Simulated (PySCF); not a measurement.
Single-point calculation, with input and output: C$_{2}$H$_{4}$AlCl

- system: C$_{2}$H$_{4}$AlCl
- method: SVWN5/def2-SVP, RKS (PySCF 2.14.0)

A bond length was changed on purpose from its optimised value.

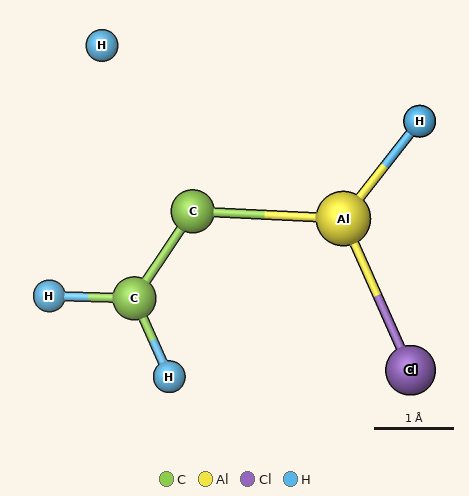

Figure 1. The structure as given in the input (ball-and-stick view, seen at a tilt). Sticks mark near contacts. Bond lengths as drawn: Al–C 1.93 Å, Al–Cl 2.10 Å, Al–H 1.58 Å, C–C 1.34 Å and C–H 1.09 Å.

### Input (input.py)
```python
from pyscf import gto, dft

molecule = gto.M(
    atom='''
C   -1.285929   0.755287  -1.055191
C   -0.469829  -0.069613  -0.394291
Al  -0.645829  -1.985813  -0.531891
Cl  -2.189629  -2.704613  -1.767491
H   -2.081629   0.381787  -1.695591
H   -1.202229   1.838487  -0.991191
H    1.226800   0.936000   0.970800
H    0.262371  -3.048313   0.197009
''',
    verbose=3,
    basis='def2-svp',
    max_memory=1860,
    spin=0,
)

mf = dft.RKS(molecule)
mf.xc = 'svwn'
mf.conv_tol = 1e-10
mf.grids.level = 5
mf.kernel()
if not mf.converged:
    mf = mf.newton().run(mf.mo_coeff, mf.mo_occ)

e_tot = mf.e_tot
print('E = %.10f Eh' % e_tot)
```

Hardware: 1 thread of Intel Xeon @ 2.70GHz, 189 GiB of memory available, shared host.

Run as:
```bash
OMP_NUM_THREADS=1 python input.py
```

### Output
```
converged SCF energy = -777.55958567308
E = -777.5595856731 Eh
```

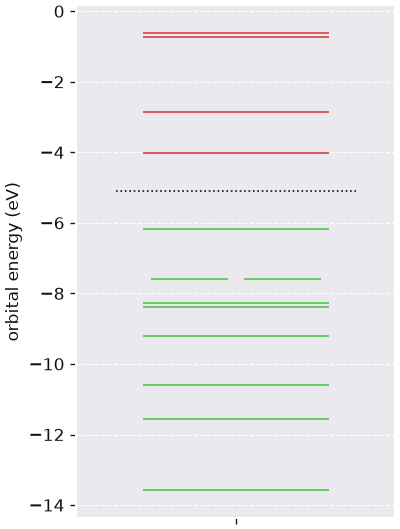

Figure 2. Orbital energies near the frontier; the dotted line parts filled from empty levels, and levels within 0.02 eV of each other stand side by side. Highest filled −6.19 eV, lowest empty −4.02 eV, 2.17 eV apart.

### Key numbers

- outcome: converged
- total energy: −777.559586 hartree
- basis functions: 84
- HOMO: −6.19 eV
- LUMO: −4.02 eV
- dipole moment: 1.12 D
- wall time: 11 s
- peak memory: 0.28 GiB
